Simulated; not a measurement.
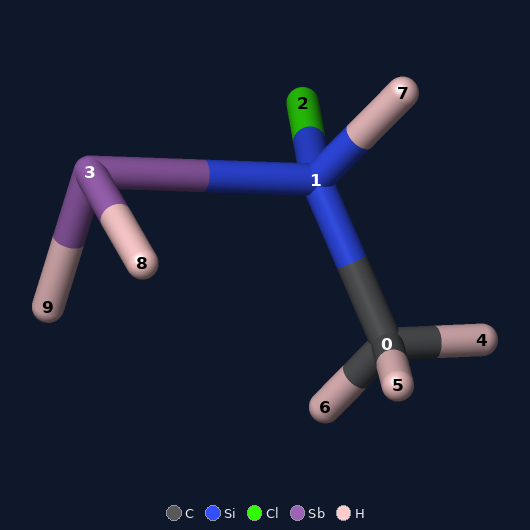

Starting geometry of the run. Atoms are numbered from 0, in the order of the input.

Input file:

```yaml
crystal:
  periodic: [false, false, false]
  atoms:
    - {symbol: C, position_ang: [-0.896718, -0.188125, -1.023040]}
    - {symbol: Si, position_ang: [0.128180, -0.787597, 0.410444]}
    - {symbol: Cl, position_ang: [1.490140, -2.183200, -0.288255]}
    - {symbol: Sb, position_ang: [1.475359, 1.045779, 1.611381]}
    - {symbol: H, position_ang: [-1.412339, -1.025726, -1.499167]}
    - {symbol: H, position_ang: [-1.642285, 0.529639, -0.671468]}
    - {symbol: H, position_ang: [-0.267062, 0.304272, -1.766250]}
    - {symbol: H, position_ang: [-0.723436, -1.492224, 1.404934]}
    - {symbol: H, position_ang: [0.061104, 2.004210, 1.723819]}
    - {symbol: H, position_ang: [1.870057, 1.741872, 0.100702]}
basis:
  gaussian: {orbitals: def2-SVP}
hamiltonian: {xc: {name: r2SCAN}}
md: {timestep: 0.5 fs, n_steps: 50, ensemble: nve, temperature: 700, initial_velocities: maxwell_boltzmann, seed: 741}
```

Command:

```sh
dft run in.yaml --threads 4 --pin off --events-out ev --progress --plain --max-ram 10444MiB
```

Output (its end):

```
mean field -28067.12444153 eV, -1031.4477986459 hartree, gradient 1.2e-5 eV, S^2 0.000000; 1 other end points of the search recorded, 0 dependent functions left out
the calculation of the forces begins
reference -28067.12445176 eV, -1031.4477990218 hartree; 33, 33 occupied and 73, 73 virtual orbitals, 1213 factors
md step    50: t =    25.00 fs  T =   459.8 K  F+E_penalty+E_count = -28067.12444153 eV  E_kin = 0.475441 eV  conserved = -28066.64900026 eV  (30 SCF iters)
Total energy: -28067.12445176 eV, -1031.4477990218 hartree
Atom 0 at    -0.950540    -0.193875    -1.055756 Å, force    -0.627795     0.486250    -0.381970 eV/Å
Atom 1 at     0.010736    -0.819020     0.467329 Å, force     0.063707     0.191264    -0.103233 eV/Å
Atom 2 at     1.559010    -2.078514    -0.275069 Å, force    -0.612828    -0.032658     0.270941 eV/Å
Atom 3 at     1.481121     1.027333     1.604221 Å, force    -0.065164     0.143992    -0.314077 eV/Å
Atom 4 at    -1.466272    -1.023113    -1.593256 Å, force     0.249397     0.080020     0.265729 eV/Å
Atom 5 at    -1.790132     0.542690    -0.798886 Å, force     1.117540    -0.668014    -0.133805 eV/Å
Atom 6 at    -0.257049     0.276680    -1.820942 Å, force    -0.542222    -0.294287     0.876176 eV/Å
Atom 7 at    -0.888854    -1.510434     1.537870 Å, force     0.607067     0.261787    -0.859224 eV/Å
Atom 8 at     0.493956     2.308902     0.931098 Å, force     0.313561    -0.293445     0.063509 eV/Å
Atom 9 at     2.589822     0.957799     0.242697 Å, force    -0.503262     0.125090     0.315955 eV/Å
Dipole moment:    -0.357245     0.183433    -0.034655 e Å
```

Self-consistency was reached.

Timing: the calculation behind this (10 atoms in its input) took 2.2 min of wall time on 4 threads of Arm Neoverse V1. The host was shared with other jobs. The program was a development build.
